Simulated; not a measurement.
**Run report: Mo, geometry relaxation**

- system: Mo (Im-3m, 1 atom in the cell)
- method: DFT, LDA, PAW with the program's default frozen-core files, scalar-relativistic, no spin polarisation

The structure was built on a prototype by a generator; it need not be a known phase. It belongs to a series of runs on one base structure; here: bulk cell relaxed.

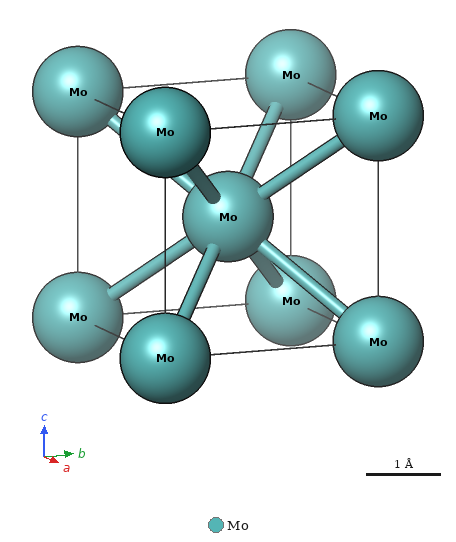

*The input geometry (ball-and-stick view of the cell 2 times as large as that of the calculation, set on its symmetry axes, seen slightly off an axis).*

Near neighbours in the crystal (not all of them lie inside the picture): Mo has 8 Mo at 2.70 Å.

Input
```yaml
crystal:
  lattice:
    - [-1.5565453357, 1.5565453357, 1.5565453357]
    - [1.5565453357, -1.5565453357, 1.5565453357]
    - [1.5565453357, 1.5565453357, -1.5565453357]
  atoms:
    - { symbol: Mo, position: [0.0, 0.0, 0.0] }
kpoints:
  mp_grid: { grid: [20, 20, 20] }
scf:
  occupations: { method: fermi_dirac, width: 0.1 }
hamiltonian:
  xc: lda
  pseudopotentials: { kind: paw }
output:
  forces: true
  stress: true
relax:
  f_tol: 0.005
  max_steps: 40
  cell: {}
```

Command:
```bash
dft run input.yaml --threads 2 --pin off --max-ram 4096MiB --backend cpu --events-out ev --progress --plain --runs-dir out
```

Log
```
Engine: dft, x86_64-unknown-linux-gnu
Pseudopotentials: kind: paw
Pseudopotential: Mo, paw, valence charge 14, recommended cutoff 420 eV (normal), Mo.paw
Functional definition: SPW92
  exchange = slater_x
  correlation = pw_c
Crystal: 1 atoms, lattice volume = 15.085 Å³
Basis set: ecut = 420 eV, 321 PW (Γ)
Bands: 11, of which v1, the nominal top of the filled ones, is band 7 counted from 1 (6 counted from 0)
Symmetry: 48 space group operations
Space group: Im-3m (ITA 229), of the structure as read, at distance tolerance 2.5e-5 Å
k-points: 256 of 8000
Non-local potential: Mo, projectors of the file, l = 0: 3, l = 1: 2, l = 2: 2, l = 3: 1
PAW form: soft (Blöchl's): semilocal exchange-correlation on the pseudo side does not see the compensation charge
PAW frozen core: Mo, regenerated for the run's functional, and the local potential with it (the file was generated under x = pbe(κ = 0.804, μ = 0.2195149727645171), c = pbe(β = 0.06672455060314922))
PAW one-centre angular grid: Mo, 590 points (default); XC on 64 Gauss nodes
Initial density: superposition of atomic densities (neutral atoms: chi_scale 0, normalization atom), corrected by the library's trained network
Initial wavefunctions: pseudopotential atomic-orbital guess
Functional: x = slater, c = lda
SCF iter   1: F=—  HF=-4842.871802 eV  |F-HF|=—  |Δ(HF+E_count)|=         —  Δρ=7.51e-3  dr2=1.96e-3  ethr=1.77e-3  ⟨swp⟩=5.0  Hψ=16572  notcnv=0
preconditioner: auto → none  [metal: Δε(μ)=0.043 eV  Ē_g=8.630 eV  σ=0.100 eV  W_gap=0.11  n_scr=0 (ndim 8)  ℏωp=23.4 eV  f_vac=0.000  D(μ)=0.61/eV (n_scr^D=0)]
SCF iter   2: F=—  HF=-4842.871389 eV  |F-HF|=—  |Δ(HF+E_count)|=   4.13e-4  Δρ=3.66e-3  dr2=4.23e-4  ethr=1.40e-5  ⟨swp⟩=1.9  Hψ=5370  notcnv=0
SCF iter   3: F=—  HF=-4842.871328 eV  |F-HF|=—  |Δ(HF+E_count)|=   6.12e-5  Δρ=5.66e-4  dr2=3.69e-5  ethr=3.02e-6  ⟨swp⟩=3.0  Hψ=4612  notcnv=0
SCF iter   4: F=—  HF=-4842.871313 eV  |F-HF|=—  |Δ(HF+E_count)|=   1.50e-5  Δρ=1.05e-4  dr2=6.38e-7  ethr=2.64e-7  ⟨swp⟩=2.1  Hψ=4143  notcnv=0
SCF iter   5: F=—  HF=-4842.871313 eV  |F-HF|=—  |Δ(HF+E_count)|=   6.31e-8  Δρ=5.40e-5  dr2=1.84e-7  ethr=4.55e-9  ⟨swp⟩=2.0  Hψ=4619  notcnv=0
SCF iter   6: F=-4842.871313 eV  HF=-4842.871313 eV  |F-HF|=1.36e-8  |Δ(HF+E_count)|=   7.80e-8  Δρ=1.72e-5  dr2=1.70e-8  ethr=7.14e-10  ⟨swp⟩=4.0  Hψ=8838  notcnv=0
SCF 1 converged in 6 iterations: F = -4842.871313 eV  dr2 = 1.70e-8
  greatest PAW one-centre occupation: 0.999 electrons in one spin orbital (limit 2), on the Mo atom at site 0 (counted from 0), in its partial waves of l = 0
relax step   1: F+E_penalty+E_count = -4842.87131259 eV  Δ(F+E_penalty+E_count) = +0.000e0 eV  max|allowed force component| = 0.000e0 eV/Å  Δτ_max = 0.0000 Å  P = -0.382 GPa  Ω = 15.085 Å³  (6 SCF iters, dr2 threshold 1.00e-7 eV, accepted)
Crystal: 1 atoms, lattice volume = 15.030 Å³
Initial density: handed on by an earlier stage of this run
Initial wavefunctions: those handed on with the density
iter 1 solved again at ethr=2.87e-8 eV; its pass at ethr=3.10e-3 eV (dr2=4.02e-6 eV) is discarded
SCF iter   1: F=—  HF=-4842.871264 eV  |F-HF|=—  |Δ(HF+E_count)|=         —  Δρ=2.34e-4  dr2=2.64e-6  ethr=2.87e-8  ⟨swp⟩=2.0  Hψ=19375  notcnv=0
preconditioner: auto → none  [metal: Δε(μ)=0.037 eV  Ē_g=8.659 eV  σ=0.100 eV  W_gap=0.09  n_scr=0 (ndim 8)  ℏωp=23.5 eV  f_vac=0.000  D(μ)=0.61/eV (n_scr^D=0)]
SCF iter   2: F=—  HF=-4842.871264 eV  |F-HF|=—  |Δ(HF+E_count)|=   3.74e-7  Δρ=1.09e-4  dr2=5.68e-7  ethr=1.89e-8  ⟨swp⟩=1.0  Hψ=2816  notcnv=0
SCF iter   3: F=-4842.871264 eV  HF=-4842.871264 eV  |F-HF|=9.91e-9  |Δ(HF+E_count)|=   1.88e-7  Δρ=1.10e-5  dr2=1.42e-8  ethr=7.14e-10  ⟨swp⟩=3.0  Hψ=10009  notcnv=0
SCF 2 converged in 3 iterations: F = -4842.871264 eV  dr2 = 1.42e-8
relax step   2: F+E_penalty+E_count = -4842.87126430 eV  Δ(F+E_penalty+E_count) = +4.830e-5 eV  max|allowed force component| = 0.000e0 eV/Å  Δτ_max = 0.0000 Å  P = +0.689 GPa  Ω = 15.030 Å³  energy of the carried Pulay correction = +4.303e-6 eV  (3 SCF iters, dr2 threshold 1.00e-7 eV, rejected (line search))
Crystal: 1 atoms, lattice volume = 15.065 Å³
iter 1 solved again at ethr=1.02e-8 eV; its pass at ethr=3.10e-3 eV (dr2=1.43e-6 eV) is discarded
SCF iter   1: F=—  HF=-4842.871337 eV  |F-HF|=—  |Δ(HF+E_count)|=         —  Δρ=1.40e-4  dr2=9.69e-7  ethr=1.02e-8  ⟨swp⟩=2.0  Hψ=19371  notcnv=0
preconditioner: auto → none  [metal: Δε(μ)=0.041 eV  Ē_g=8.639 eV  σ=0.100 eV  W_gap=0.10  n_scr=0 (ndim 8)  ℏωp=23.4 eV  f_vac=0.000  D(μ)=0.61/eV (n_scr^D=0)]
SCF iter   2: F=—  HF=-4842.871338 eV  |F-HF|=—  |Δ(HF+E_count)|=   1.71e-7  Δρ=6.74e-5  dr2=2.15e-7  ethr=6.92e-9  ⟨swp⟩=1.0  Hψ=2816  notcnv=0
SCF iter   3: F=—  HF=-4842.871338 eV  |F-HF|=—  |Δ(HF+E_count)|=   7.47e-8  Δρ=2.83e-6  dr2=5.71e-10  ethr=1.54e-9  ⟨swp⟩=1.0  Hψ=2816  notcnv=0
SCF iter   4: F=—  HF=-4842.871338 eV  |F-HF|=—  |Δ(HF+E_count)|=  5.46e-11  Δρ=1.24e-6  dr2=1.84e-10  ethr=4.08e-12  ⟨swp⟩=2.0  Hψ=4635  notcnv=0
SCF iter   5: F=-4842.871338 eV  HF=-4842.871338 eV  |F-HF|=1.82e-12  |Δ(HF+E_count)|=  6.00e-11  Δρ=1.99e-7  dr2=4.05e-12  ethr=1.00e-12  ⟨swp⟩=3.5  Hψ=12091  notcnv=0
SCF 3 converged in 5 iterations: F = -4842.871338 eV  dr2 = 4.05e-12
relax step   3: F+E_penalty+E_count = -4842.87133762 eV  Δ(F+E_penalty+E_count) = -2.503e-5 eV  max|allowed force component| = 0.000e0 eV/Å  Δτ_max = 0.0000 Å  P = -0.000 GPa  Ω = 15.065 Å³  energy of the carried Pulay correction = +1.537e-6 eV  (5 SCF iters, accepted)
Initial wavefunctions: pseudopotential atomic-orbital guess (no wavefunctions were taken with the density)
iter 1 solved again at ethr=4.53e-8 eV; its pass at ethr=3.10e-3 eV (dr2=6.35e-6 eV) is discarded
SCF iter   1: F=—  HF=-4842.871337 eV  |F-HF|=—  |Δ(HF+E_count)|=         —  Δρ=6.93e-7  dr2=1.61e-11  ethr=4.53e-8  ⟨swp⟩=3.2  Hψ=24704  notcnv=0
eigensolver tolerance schedule: the retry pair's looser diagonalisation over-reported the residual by 395163.36 of it (diagonalisation noise at an unbounded share of the residual, at the tolerance the schedule requests for it); recorded, not acted on — ethr = c·dr2/N_el stays at c = 1.0e-1
SCF iter   2: F=—  HF=-4842.871336 eV  |F-HF|=—  |Δ(HF+E_count)|=   2.09e-7  Δρ=4.18e-7  dr2=4.12e-12  ethr=1.00e-12  ⟨swp⟩=3.9  Hψ=13995  notcnv=0
SCF iter   3: F=-4842.871336 eV  HF=-4842.871336 eV  |F-HF|=1.82e-12  |Δ(HF+E_count)|=  9.09e-13  Δρ=2.48e-7  dr2=1.01e-12  ethr=1.00e-12  ⟨swp⟩=3.0  Hψ=10280  notcnv=0
SCF 4 converged in 3 iterations: F = -4842.871336 eV  dr2 = 1.01e-12
relax step   4: F+E_penalty+E_count = -4842.87133631 eV  Δ(F+E_penalty+E_count) = +1.309e-6 eV  max|allowed force component| = 0.000e0 eV/Å  Δτ_max = 0.0000 Å  P = -0.000 GPa  Ω = 15.065 Å³  stress off target by 4.01e-4 GPa  SCF on the basis re-selected at this cell (its energy is not comparable with the rows above)  (3 SCF iters)
```

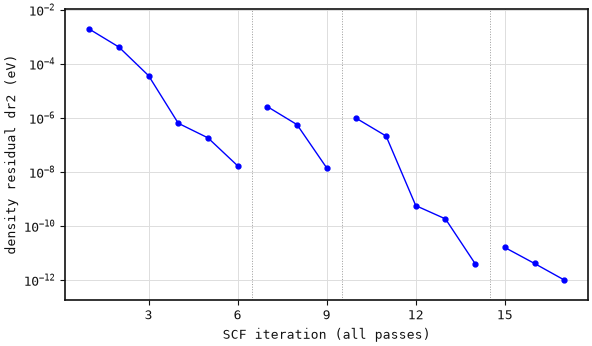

*Convergence of the self-consistent field: density residual dr2 against the SCF iteration. The dotted lines part the SCF passes of the relaxation: geometry steps, rejected trials and re-solves on a re-selected basis.*

The passes take 6, 3, 5 and 3 iterations.

```
basis re-selected at this cell: Δ(F+E_penalty+E_count) = +1.309e-6 eV, ΔP = -0.000 GPa vs the last step (what re-selecting the basis moved, of the pressure what is left beyond the Pulay correction that the steps carried, after the strain that the cell walked since its last selection, with what the two solves' SCF thresholds leave and, on support functions, any second-order correction that the steps lacked; it is no measure of the basis error at this ecutwfc). This SCF's stress stands 4.01e-4 GPa from its target on what of the cell is left free (relax.cell.stress_tol is 5.00e-2 GPa) and its largest allowed force component is 0.00e0 eV/Å (relax.f_tol is 5.00e-3 eV/Å): within both
SCF converged after 3 iterations
Free energy (F): -4842.871336 eV
Harris-Foulkes:  -4842.871336 eV  (|F-HF|=1.82e-12)
Internal energy: -4842.851044 eV  (E = F + TS)
E sigma→0 (E₀):  -4842.861190 eV
Entropy (-TS):   -0.020293 eV (-20.293 meV/atom)
Fermi energy:    21.750822 eV
--- Per-component energies (eV) ---
  E_band       = -45.803745
  E_kinetic    = 442.866749
  E_local      = -762.754424  (includes V_loc(G=0)·N_el)
  E_nonlocal   = 147.875348
  E_hartree    = 251.643841
  E_xc         = -183.042535
  E_vxc        = -229.473614  (∫ρ·V_xc dr)
  E_paw        = -3089.527740  (= ΣΔE_a)
  E_vpaw       = -147.605512  (= ΣTr[D̂ρ^β])
  E_aug_tail   = 0.000032  (compensation charges beyond the density's cutoff)
  E_ewald      = -1650.385131
  E_core_change = 0.472816  (= ΣΔE_core)
  E_smearing   = -0.020293  (= −TS)
  E_closure    = 0.000000  (closes the sum)
  Σ components = -4842.871336   (vs F -4842.871336, Δ=0.00e0)
--- Forces (eV/Å), atoms counted from 1 ---
  atom   1  Mo     0.00000000    -0.00000000    -0.00000000
  max |Σ_I F_I| component: 1.15e-30 eV/Å
--- Stress (GPa, compression-positive) ---
       -0.000401      -0.000000      -0.000000
       -0.000000      -0.000401      -0.000000
       -0.000000      -0.000000      -0.000401
  P = ⅓ Tr σ = -0.0004 GPa (-0.004 kbar)
--- Relaxed structure (3 steps of the walk, 2 accepted, 1 SCFs on fresh bases) ---
  F+E_penalty+E_count = -4842.87133631 eV   max|allowed force component| = 0.000e0 eV/Å   (the final SCF, on the basis selected at the relaxed cell)
  cell:  # Å, volume = 15.0653 Å³
    - [-1.5558670853510863, 1.5558670853510863, 1.5558670853510863]
    - [1.5558670853510863, -1.5558670853510863, 1.5558670853510863]
    - [1.5558670853510863, 1.5558670853510863, -1.5558670853510863]
  atoms:
    - { symbol: Mo, position: [0.0, 0.0, 0.0] }
```

Trajectory as extended XYZ (Å, eV, eV/Å), 4 frames, from step=1 to step=4
```
1
Lattice="-1.5565 1.5565 1.5565 1.5565 -1.5565 1.5565 1.5565 1.5565 -1.5565" Properties=species:S:1:pos:R:3:forces:R:3 step=1 energy=-4842.87131 pressure_GPa=-0.38
Mo    0.0000    0.0000    0.0000    0.0000   0.0000   0.0000
1
Lattice="-1.5546 1.5546 1.5546 1.5546 -1.5546 1.5546 1.5546 1.5546 -1.5546" Properties=species:S:1:pos:R:3:forces:R:3 step=2 energy=-4842.87126 pressure_GPa=0.69 accepted=F
Mo    0.0000    0.0000    0.0000    0.0000   0.0000   0.0000
1
Lattice="-1.5559 1.5559 1.5559 1.5559 -1.5559 1.5559 1.5559 1.5559 -1.5559" Properties=species:S:1:pos:R:3:forces:R:3 step=3 energy=-4842.87134 pressure_GPa=-0.00
Mo    0.0000    0.0000    0.0000    0.0000   0.0000   0.0000
1
Lattice="-1.5559 1.5559 1.5559 1.5559 -1.5559 1.5559 1.5559 1.5559 -1.5559" Properties=species:S:1:pos:R:3:forces:R:3 step=4 energy=-4842.87134 pressure_GPa=-0.00
Mo    0.0000    0.0000    0.0000    0.0000   0.0000   0.0000
```

Key numbers

| quantity | value |
| --- | --- |
| outcome | converged |
| space group (tolerance 0.01 Å) | Im-3m (229) |
| electrons treated | 14 |
| free energy | −4842.8713 eV |
| Fermi energy | 21.751 eV |
| pressure | 0.00 GPa |
| final volume | 15.07 Å³ |
| largest force (length of the vector) at the end | under 0.001 eV/Å |
| final cell | a = 2.695 Å, b = 2.695 Å, c = 2.695 Å, α = 109.47°, β = 109.47°, γ = 109.47° |
| hardware | 2 threads of Intel Xeon @ 2.90GHz (Ice Lake), 64 GiB of memory available, shared host |
| wall time | 5.6 s (CPU time 9.5 s) |
| peak memory | 0.37 GiB |
